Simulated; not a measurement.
# Molecular dynamics, with input and output: C2H5AlFNO (part 3 of 3)

The same run, continued: C2H5AlFNO, SMILES CN=[C](F)[AlH][OH]; RKS PBE0-D4/6-31G. It belongs to a series of runs on one base structure; here: dynamics from the start.

Geometry of the input (Å):
```
C  -0.4233  -1.7916  1.0596
N  -0.3833  -0.4689  0.4420
C  0.5540  -0.0521  -0.2912
F  1.6875  -0.8875  -0.5768
Al 0.5921  1.7468  -1.1218
O  -0.7583  2.7535  -0.8200
H  -0.5066  -1.6617  2.1427
H  0.4490  -2.4104  0.8306
H  -1.3317  -2.2997  0.7228
H  1.7729  2.2985  -2.0282
H  -1.5872  2.7162  -0.3394
```

### Output, continued
```
md step   232: t =    58.00 fs  T =   491.6 K  F+E_penalty+E_count = -14990.96804934 eV  E_kin = 0.571932 eV  conserved = -14990.39611739 eV  (14 SCF iters)
md step   233: t =    58.25 fs  T =   497.1 K  F+E_penalty+E_count = -14990.97438262 eV  E_kin = 0.578266 eV  conserved = -14990.39611688 eV  (14 SCF iters)
md step   234: t =    58.50 fs  T =   503.1 K  F+E_penalty+E_count = -14990.98142708 eV  E_kin = 0.585310 eV  conserved = -14990.39611715 eV  (14 SCF iters)
md step   235: t =    58.75 fs  T =   509.8 K  F+E_penalty+E_count = -14990.98918357 eV  E_kin = 0.593066 eV  conserved = -14990.39611790 eV  (14 SCF iters)
md step   236: t =    59.00 fs  T =   517.1 K  F+E_penalty+E_count = -14990.99764391 eV  E_kin = 0.601525 eV  conserved = -14990.39611936 eV  (14 SCF iters)
md step   237: t =    59.25 fs  T =   524.9 K  F+E_penalty+E_count = -14991.00678918 eV  E_kin = 0.610668 eV  conserved = -14990.39612155 eV  (14 SCF iters)
md step   238: t =    59.50 fs  T =   533.3 K  F+E_penalty+E_count = -14991.01658969 eV  E_kin = 0.620465 eV  conserved = -14990.39612468 eV  (14 SCF iters)
md step   239: t =    59.75 fs  T =   542.3 K  F+E_penalty+E_count = -14991.02700375 eV  E_kin = 0.630875 eV  conserved = -14990.39612839 eV  (14 SCF iters)
md step   240: t =    60.00 fs  T =   551.7 K  F+E_penalty+E_count = -14991.03797865 eV  E_kin = 0.641846 eV  conserved = -14990.39613285 eV  (14 SCF iters)
md step   241: t =    60.25 fs  T =   561.6 K  F+E_penalty+E_count = -14991.04945008 eV  E_kin = 0.653312 eV  conserved = -14990.39613805 eV  (14 SCF iters)
md step   242: t =    60.50 fs  T =   571.8 K  F+E_penalty+E_count = -14991.06134265 eV  E_kin = 0.665199 eV  conserved = -14990.39614406 eV  (14 SCF iters)
md step   243: t =    60.75 fs  T =   582.3 K  F+E_penalty+E_count = -14991.07356988 eV  E_kin = 0.677419 eV  conserved = -14990.39615062 eV  (14 SCF iters)
md step   244: t =    61.00 fs  T =   593.0 K  F+E_penalty+E_count = -14991.08603563 eV  E_kin = 0.689878 eV  conserved = -14990.39615779 eV  (14 SCF iters)
md step   245: t =    61.25 fs  T =   603.8 K  F+E_penalty+E_count = -14991.09863453 eV  E_kin = 0.702469 eV  conserved = -14990.39616557 eV  (14 SCF iters)
md step   246: t =    61.50 fs  T =   614.7 K  F+E_penalty+E_count = -14991.11125277 eV  E_kin = 0.715079 eV  conserved = -14990.39617363 eV  (14 SCF iters)
md step   247: t =    61.75 fs  T =   625.4 K  F+E_penalty+E_count = -14991.12376999 eV  E_kin = 0.727588 eV  conserved = -14990.39618191 eV  (14 SCF iters)
md step   248: t =    62.00 fs  T =   636.0 K  F+E_penalty+E_count = -14991.13606092 eV  E_kin = 0.739870 eV  conserved = -14990.39619067 eV  (15 SCF iters)
md step   249: t =    62.25 fs  T =   646.2 K  F+E_penalty+E_count = -14991.14799623 eV  E_kin = 0.751797 eV  conserved = -14990.39619959 eV  (15 SCF iters)
these checks for a lower state are left out or cut short: stability, starts, cluster_reference, orbital_swaps, neighbouring_geometries, increment
929 factors; integrals over basis functions are off by at most 1.5e-4 eV
mean field -14990.98592262 eV, -550.9085714010 hartree, gradient 2.2e-6 eV, S^2 0.000000; 0 other end points of the search recorded, 0 dependent functions left out
the calculation of the forces begins
reference -14990.98595541 eV, -550.9085726062 hartree; 27, 27 occupied and 41, 41 virtual orbitals, 929 factors
md step   250: t =    62.50 fs  T =   656.1 K  F+E_penalty+E_count = -14991.15944527 eV  E_kin = 0.763237 eV  conserved = -14990.39620842 eV  (15 SCF iters)
```

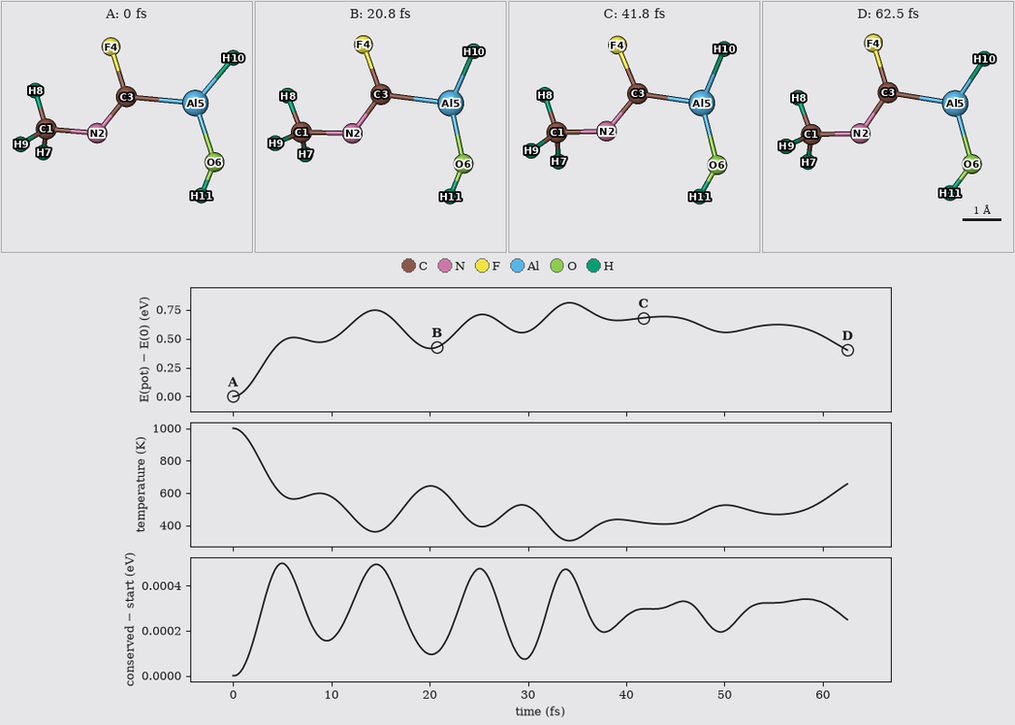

Figure 1. Frames of the molecular dynamics (ball-and-stick, seen at a tilt) above the curves, on which the letters mark them. The trajectory kept here has 251 frames over 62.5 fs. The temperature starts at 1000 K, ranges from 305 to 1000 K and averages 454 K over the second half. The potential energy ends 0.400 eV above its first value. The conserved quantity stays within 0.0005 eV. After an unweighted best fit of the last frame on the first, the root-mean-square displacement is 0.22 Å, and H11 has moved furthest (0.38 Å).

```
Total energy: -14991.15947806 eV, -550.9149494459 hartree
Atom 0 at    -0.510538    -1.656096     1.010070 Å, force     0.419796    -2.134470     0.647259 eV/Å
Atom 1 at    -0.357974    -0.417981     0.383685 Å, force     3.301570     2.295081    -2.559443 eV/Å
Atom 2 at     0.711329    -0.058836    -0.307246 Å, force    -2.601216     0.119232     1.166306 eV/Å
Atom 3 at     1.872124    -0.853721    -0.551961 Å, force    -0.726383    -0.190009     0.505158 eV/Å
Atom 4 at     0.584317     1.743790    -1.131581 Å, force     0.115016    -1.183241     0.604422 eV/Å
Atom 5 at    -0.721980     2.682101    -0.608574 Å, force    -1.153979     0.176928     0.221531 eV/Å
Atom 6 at    -0.746656    -1.521423     2.062813 Å, force    -0.067194     0.056566     0.254064 eV/Å
Atom 7 at     0.381229    -2.303123     0.922855 Å, force    -0.244709     0.035844     0.143254 eV/Å
Atom 8 at    -1.349546    -2.187995     0.566372 Å, force    -0.274000    -0.141365    -0.065985 eV/Å
Atom 9 at     1.552687     2.113023    -2.220798 Å, force     0.856512     0.620034    -0.955006 eV/Å
Atom 10 at    -1.548652     2.374685    -0.201166 Å, force     0.374587     0.345400     0.038440 eV/Å
Dipole moment:    -0.244772    -0.285273     0.168922 e Å
Checks for a lower state left out: stability, starts, cluster_reference, orbital_swaps, neighbouring_geometries, increment
```

### Trajectory as extended XYZ (Å, eV, eV/Å), 9 of the 251 frames kept, from step=0 to step=250
```
11
Properties=species:S:1:pos:R:3:forces:R:3 step=0 time_fs=0.0 energy=-14991.55980 temperature=1000.0
C    -0.4233   -1.7916    1.0596   -0.0035  -0.0141   0.0098
N    -0.3833   -0.4689    0.4420   -0.0007   0.0078  -0.0037
C     0.5540   -0.0521   -0.2912    0.0144  -0.0144  -0.0048
F     1.6875   -0.8875   -0.5768   -0.0121   0.0106   0.0039
Al    0.5921    1.7468   -1.1218   -0.0033   0.0057   0.0018
O    -0.7583    2.7535   -0.8200   -0.0010  -0.0024   0.0006
H    -0.5066   -1.6617    2.1427    0.0013  -0.0032  -0.0144
H     0.4490   -2.4104    0.8306   -0.0100   0.0062   0.0033
H    -1.3317   -2.2997    0.7228    0.0113   0.0049   0.0049
H     1.7729    2.2985   -2.0282   -0.0028  -0.0009   0.0010
H    -1.5872    2.7162   -0.3394    0.0064  -0.0003  -0.0024
11
Properties=species:S:1:pos:R:3:forces:R:3 step=31 time_fs=7.8 energy=-14991.07796 temperature=586.0
C    -0.4348   -1.7714    1.0453   -0.5214  -0.3007   0.6753
N    -0.4260   -0.4205    0.4156    2.4799  -0.0920  -1.1598
C     0.5589    0.0202   -0.3041   -0.5865  -2.8380   1.3882
F     1.7486   -0.9228   -0.5976   -1.6544   1.4532   0.4392
Al    0.6115    1.7909   -1.0935   -0.7522  -0.0384   0.1617
O    -0.7829    2.7126   -0.7659    2.1322   0.1699  -1.0986
H    -0.4848   -1.5725    2.1779   -0.3456  -0.5499  -1.6553
H     0.4280   -2.4545    0.8619   -0.1878   0.9355  -0.1335
H    -1.3347   -2.3330    0.6419    0.6943   0.8225   0.8892
H     1.7292    2.1592   -2.0600    0.6846   0.4969  -0.5505
H    -1.6025    2.6782   -0.3468   -1.9431  -0.0590   1.0441
11
Properties=species:S:1:pos:R:3:forces:R:3 step=62 time_fs=15.5 energy=-14990.84252 temperature=383.8
C    -0.4645   -1.7613    1.0544    0.5478   0.3990  -0.8230
N    -0.3988   -0.3913    0.3647   -1.6164  -3.0310   2.3937
C     0.5650   -0.0099   -0.2791    3.2686   0.7561  -2.1515
F     1.7639   -0.9192   -0.6056   -1.4668   1.0015   0.5943
Al    0.6207    1.8294   -1.0627    0.7587  -1.8882  -0.1085
O    -0.7601    2.6814   -0.7402   -4.0783   0.9684   1.5205
H    -0.4832   -1.5120    2.1311   -0.6918  -0.4900  -0.4660
H     0.3976   -2.4488    0.8863   -0.0407   0.9622  -0.1236
H    -1.3055   -2.3238    0.6080   -0.1897   0.5932   0.8615
H     1.7203    2.0466   -2.1199    0.4931   0.6053  -0.4074
H    -1.6940    2.6379   -0.3092    3.0153   0.1237  -1.2899
11
Properties=species:S:1:pos:R:3:forces:R:3 step=94 time_fs=23.5 energy=-14990.93350 temperature=462.0
C    -0.4702   -1.7349    1.0278    0.7826   0.1177  -0.7034
N    -0.3856   -0.4525    0.3705    2.8118   1.6349  -1.8612
C     0.6654   -0.0373   -0.3114   -3.1554  -0.2046   1.6067
F     1.7371   -0.8850   -0.5967    0.4386  -0.3444   0.1003
Al    0.6380    1.8342   -1.0327   -1.0288  -0.8113  -0.2107
O    -0.8378    2.6778   -0.6768    4.4354   0.1715  -1.8447
H    -0.5221   -1.4784    2.0595   -0.7188  -0.3069   1.1350
H     0.3690   -2.3917    0.9033    0.9900  -0.2637  -0.2234
H    -1.2891   -2.2830    0.6217   -1.2304  -0.2691   0.2253
H     1.7384    1.9670   -2.2034   -0.1779   0.6433   0.2644
H    -1.6648    2.6008   -0.3216   -3.1471  -0.3674   1.5115
11
Properties=species:S:1:pos:R:3:forces:R:3 step=125 time_fs=31.2 energy=-14990.92534 temperature=454.8
C    -0.4474   -1.7053    0.9768   -0.8112  -0.5938   1.2930
N    -0.2965   -0.4686    0.3289   -3.2664   0.1803   1.4984
C     0.6586   -0.0527   -0.2974    1.2880   2.8677  -1.6248
F     1.7236   -0.8617   -0.5848    1.9198  -1.1964  -0.4015
Al    0.6393    1.8176   -1.0096   -0.2071  -0.8635  -0.9254
O    -0.8182    2.6829   -0.6555   -0.8294  -0.1360   0.2919
H    -0.5987   -1.4651    2.0397   -0.1108  -0.2732  -0.0388
H     0.3946   -2.3486    0.9074    0.9998  -0.8492  -0.1831
H    -1.3330   -2.2510    0.6505   -0.1480   0.1198  -0.1596
H     1.7471    1.9272   -2.2699   -0.6205   0.6087   0.7907
H    -1.7318    2.5500   -0.2842    1.7857   0.1354  -0.5406
11
Properties=species:S:1:pos:R:3:forces:R:3 step=156 time_fs=39.0 energy=-14990.90341 temperature=436.0
C    -0.4497   -1.7054    0.9760    0.1538  -1.0404   0.5991
N    -0.3000   -0.4595    0.3224   -0.3088   1.9930  -0.4915
C     0.6746    0.0277   -0.3270   -0.7031  -2.7864   1.3849
F     1.7613   -0.8684   -0.5834    0.5758   0.3365  -0.2002
Al    0.6342    1.7863   -1.0066   -0.0531   0.9082  -1.7456
O    -0.8007    2.6844   -0.6351   -1.9067  -0.3789   0.6869
H    -0.6824   -1.4671    2.0259    0.4124  -0.1420   0.0465
H     0.4665   -2.3453    0.9021   -0.9354   0.1245   0.0926
H    -1.3878   -2.2155    0.6707    0.6937   0.0600  -0.3844
H     1.7217    1.9226   -2.2925   -0.6626   0.5329   0.9094
H    -1.7372    2.5036   -0.2605    2.7339   0.3926  -0.8977
11
Properties=species:S:1:pos:R:3:forces:R:3 step=188 time_fs=47.0 energy=-14990.92349 temperature=453.3
C    -0.4509   -1.7409    1.0007   -0.1551   1.2833  -0.6659
N    -0.3410   -0.3957    0.3194    0.8049  -0.8537   0.3528
C     0.6858    0.0111   -0.3177   -0.3834  -1.7899   0.7748
F     1.8188   -0.8684   -0.5873   -0.6574   0.5281   0.3642
Al    0.6252    1.7717   -1.0392   -0.9295   1.0100  -0.8033
O    -0.8196    2.6762   -0.6021    4.9049   0.5211  -2.0915
H    -0.7446   -1.4780    2.0168    0.7309  -0.1089   0.5074
H     0.4931   -2.3394    0.9013   -1.2244   0.2412   0.1742
H    -1.4064   -2.1778    0.6679    0.7011  -0.4778  -0.5858
H     1.6580    1.9508   -2.2646   -0.1790   0.5754   0.2852
H    -1.6286    2.4683   -0.2698   -3.6129  -0.9288   1.6881
11
Properties=species:S:1:pos:R:3:forces:R:3 step=219 time_fs=54.8 energy=-14990.94098 temperature=468.3
C    -0.4623   -1.7241    1.0026   -1.0092   1.4436   0.1468
N    -0.3609   -0.3639    0.3342    0.1280  -2.7459   1.3435
C     0.6902   -0.0790   -0.2823    0.8596   2.9868  -1.8072
F     1.8572   -0.8553   -0.5803   -0.8004  -0.5021   0.7642
Al    0.6016    1.7742   -1.0886    0.5035  -1.8673   0.3658
O    -0.7330    2.6773   -0.6168   -3.1556   0.0421   1.0491
H    -0.7636   -1.4956    2.0331    0.6888  -0.1675   0.1838
H     0.4524   -2.3217    0.9097   -0.4473  -0.0384   0.0638
H    -1.3852   -2.1669    0.6320    0.2603  -0.5982  -0.5533
H     1.5876    2.0124   -2.2227    0.6703   0.6863  -0.7634
H    -1.6312    2.4058   -0.2225    2.3020   0.7606  -0.7931
11
Properties=species:S:1:pos:R:3:forces:R:3 step=250 time_fs=62.5 energy=-14991.15944 temperature=656.1
C    -0.5105   -1.6561    1.0101    0.4198  -2.1345   0.6473
N    -0.3580   -0.4180    0.3837    3.3016   2.2951  -2.5594
C     0.7113   -0.0588   -0.3072   -2.6012   0.1192   1.1663
F     1.8721   -0.8537   -0.5520   -0.7264  -0.1900   0.5052
Al    0.5843    1.7438   -1.1316    0.1150  -1.1832   0.6044
O    -0.7220    2.6821   -0.6086   -1.1540   0.1769   0.2215
H    -0.7467   -1.5214    2.0628   -0.0672   0.0566   0.2541
H     0.3812   -2.3031    0.9229   -0.2447   0.0358   0.1433
H    -1.3495   -2.1880    0.5664   -0.2740  -0.1414  -0.0660
H     1.5527    2.1130   -2.2208    0.8565   0.6200  -0.9550
H    -1.5487    2.3747   -0.2012    0.3746   0.3454   0.0384
```

### Results in brief

```tsv
quantity	value
outcome	finished
mean temperature over the second half	454 K
trajectory	250 steps, 62.5 fs
ensemble	nve
temperature in the input	1000.0 K
time step	0.25 fs
potential energy (last step)	−14991.1595 eV
mean-field energy (last step)	−14990.9860 eV
largest force (length of the vector) (last step)	4.766 eV/Å
wall time	20 min
peak memory	0.13 GiB
```

So short a trajectory is not equilibrated.

Hardware: one thread of Arm Neoverse N1. The host was shared with other jobs. The program was a development build.
